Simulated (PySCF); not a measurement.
**One shape, several levels: C6H10 (SMILES C#CC(C)(C)C)**

Wanted: a comparison of 6 runs (BHLYP/6-31G*, M06-2X/6-31G*, M06-L/6-31G*, PBE0/6-31G*, revPBE/6-31G*, SCS-MP2/6-31G*) of C6H10. 

Program for the calculation: PySCF 2.14.0.

4 further runs of the same task are left out: 4 set aside as unsound or not needed.

## 1. The molecule

C6H10: 16 atoms, total charge 0, spin state singlet. As SMILES, `C#CC(C)(C)C`. The C2–C3 distance was set to 2.634 Å, away from the relaxed value. At this shape a bond of the SMILES string is far longer than usual.

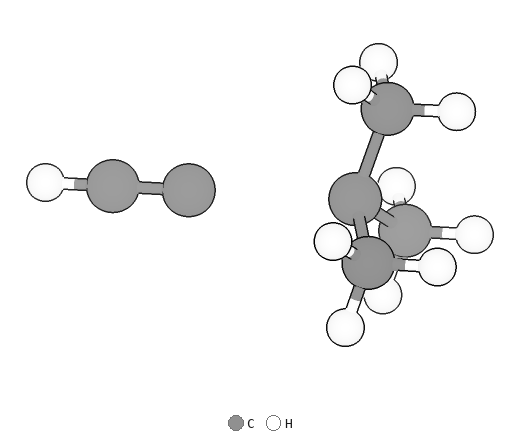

The structure, seen from a chosen angle (carbon grey, hydrogen white).

## 2. A single-point energy at BHLYP/6-31G(d) (spherical functions) (run 1)

Input file run.py:

```python
from pyscf import gto, dft

molecule = gto.M(
    atom='''
C      1.082609     4.384631    -5.568210
C      0.739189     2.995607    -3.806286
C     -0.011905    -0.047583     0.059602
C      1.256989     1.071021     2.408853
C      1.134856    -2.638643    -0.533224
C     -2.857436    -0.317663     0.518031
H      1.386893     5.615240    -7.128992
H      0.957732    -0.177219     4.027687
H      0.470013     2.924106     2.857927
H      3.287443     1.286355     2.115964
H      0.259724    -3.464548    -2.208617
H      0.834371    -3.918423     1.060571
H      3.163326    -2.484687    -0.874527
H     -3.798236    -1.105244    -1.140147
H     -3.191861    -1.577846     2.120651
H     -3.712197     1.512518     0.936095
''',
    verbose=4,
    max_memory=1860,
    basis='6-31g*',
    unit='bohr',
)

myscf = dft.RKS(molecule)
myscf.xc = 'bhandhlyp'
myscf.conv_tol = 1e-10
myscf.grids.level = 5
myscf.kernel()
if not myscf.converged:
    myscf = myscf.newton().run(myscf.mo_coeff, myscf.mo_occ)

energy = myscf.e_tot
print('E = %.10f Eh' % energy)
```

Launch:

```
OMP_NUM_THREADS=1 python run.py
```

Log:

```text
PySCF version 2.14.0

[... 86 lines left out ...]
converged SCF energy = -234.264657474851
E = -234.2646574749 Eh
```

Wall time 40 s (1 thread of Intel Xeon at 2.70GHz, shared host); peak memory 0.55 GiB.

## 3. A single-point energy at M06-2X/6-31G(d) (spherical functions) (run 2)

Input file run.py:

```python
from pyscf import gto, dft

mol = gto.M(
    atom='''
C      0.572892     2.320247    -2.946570
C      0.391162     1.585207    -2.014200
C     -0.006300    -0.025180     0.031540
C      0.665170     0.566760     1.274710
C      0.600540    -1.396310    -0.282170
C     -1.512090    -0.168100     0.274130
H      0.733912     2.971457    -3.772500
H      0.506810    -0.093780     2.131360
H      0.248720     1.547370     1.512350
H      1.739640     0.680710     1.119720
H      0.137440    -1.833360    -1.168750
H      0.441530    -2.073540     0.561230
H      1.673960    -1.314840    -0.462780
H     -2.009940    -0.584870    -0.603340
H     -1.689060    -0.834960     1.122200
H     -1.964410     0.800390     0.495360
''',
    basis='6-31g*',
    verbose=3,
    max_memory=1860,
)

mf = dft.RKS(mol)
mf.xc = 'm06-2x'
mf.conv_tol = 1e-10
mf.grids.level = 5
mf.kernel()
if not mf.converged:
    mf = mf.newton().run(mf.mo_coeff, mf.mo_occ)

etot = mf.e_tot
print('E = %.10f Eh' % etot)
```

Launch:

```
OMP_NUM_THREADS=1 python run.py
```

Log:

```text
converged SCF energy = -234.302909917456
E = -234.3029099175 Eh
```

Run time: 81 s. Hardware: 1 thread of Intel Xeon at 2.70GHz, shared host; peak memory 0.61 GiB.

Runs 3 to 5 aren't shown in full; the table further down has their settings and results.

## 4. The energy at SCS-MP2/6-31G(d) (spherical functions) (run 6)

Input file run.py:

```python
from pyscf import gto, scf, mp

mol = gto.Mole()
mol.atom = '''
C    0.572892   2.320247  -2.946570
C    0.391162   1.585207  -2.014200
C   -0.006300  -0.025180   0.031540
C    0.665170   0.566760   1.274710
C    0.600540  -1.396310  -0.282170
C   -1.512090  -0.168100   0.274130
H    0.733912   2.971457  -3.772500
H    0.506810  -0.093780   2.131360
H    0.248720   1.547370   1.512350
H    1.739640   0.680710   1.119720
H    0.137440  -1.833360  -1.168750
H    0.441530  -2.073540   0.561230
H    1.673960  -1.314840  -0.462780
H   -2.009940  -0.584870  -0.603340
H   -1.689060  -0.834960   1.122200
H   -1.964410   0.800390   0.495360
'''
mol.charge = 0
mol.basis = '6-31g*'
mol.max_memory = 1860
mol.spin = 0
mol.verbose = 3
mol.build()

mf = scf.RHF(mol)
mf.conv_tol = 1e-10
mf.kernel()
if not mf.converged:
    mf = mf.newton().run(mf.mo_coeff, mf.mo_occ)

pt = mp.MP2(mf, frozen=6).run()
energy = mf.e_tot + 1.2 * pt.e_corr_os + pt.e_corr_ss / 3
print('E(%s) = %.9f' % ('SCS-MP2', energy))
```

Launch:

```
OMP_NUM_THREADS=1 python run.py
```

Log:

```text
converged SCF energy = -232.791881039898
E(RMP2) = -233.563626211599  E_corr = -0.771745171701172
E(SCS-RMP2) = -233.559997603821  E_corr = -0.768116563923113
E(SCS-MP2) = -233.559997604
```

It took 5.7 s on 1 thread of Intel Xeon at 2.70GHz, shared host; peak memory 0.3 GiB.

## 5. All runs side by side

| run | level | integration grid | frozen core orbitals | energy (Eh) | dipole moment (D) of the reference | HOMO energy (eV) | LUMO energy (eV) | wall time |
| --- | --- | --- | --- | --- | --- | --- | --- | --- |
| 1 | BHLYP/6-31G* (spherical functions) | 5 | – | -234.264657 | 5.03 | -7.45 | -1.65 | 40 s |
| 2 | M06-2X/6-31G* (spherical functions) | 5 | – | -234.302910 | 4.52 | -7.86 | -1.88 | 81 s |
| 3 | M06-L/6-31G* (spherical functions) | 5 | – | -234.394177 | 4.55 | -5.51 | -3.49 | 98 s |
| 4 | PBE0/6-31G* (spherical functions) | 5 | – | -234.129077 | 4.52 | -6.56 | -2.72 | 41 s |
| 5 | revPBE/6-31G* (spherical functions) | 5 | – | -234.368234 | 4.18 | -5.29 | -3.51 | 52 s |
| 6 | SCS-MP2/6-31G* (spherical functions) | – | 6 | -233.559998 | 6.18 | -8.82 | 1.15 | 5.7 s |

## 6. Summary of results

```
                                          quantity          value
                               run 6: total energy  -233.56000 Eh
       run 6: dipole moment (Hartree–Fock density)         6.18 D
        run 6: HOMO energy (Hartree–Fock orbitals)       -8.82 eV
        run 6: LUMO energy (Hartree–Fock orbitals)        1.15 eV
      run 6: HOMO–LUMO gap (Hartree–Fock orbitals)        9.98 eV
run 6: correlation energy (6 core orbitals frozen)     -768.1 mEh
```

Over runs 1, 2, 3, 4, 5 the dipole moment (its size) runs from 4.18 D (revPBE/6-31G*) to 5.03 D (BHLYP/6-31G*). Over runs 1, 2, 3, 4, 5 the HOMO–LUMO gap runs from 1.78 eV (revPBE/6-31G*) to 5.98 eV (M06-2X/6-31G*). Totals of different functionals can't be ranked against each other. In runs 1, 2, 3, 4, 5, 6 a closed-shell determinant meets a far-stretched bond, which it describes badly. All runs together took 5.3 min, the longest 98 s.
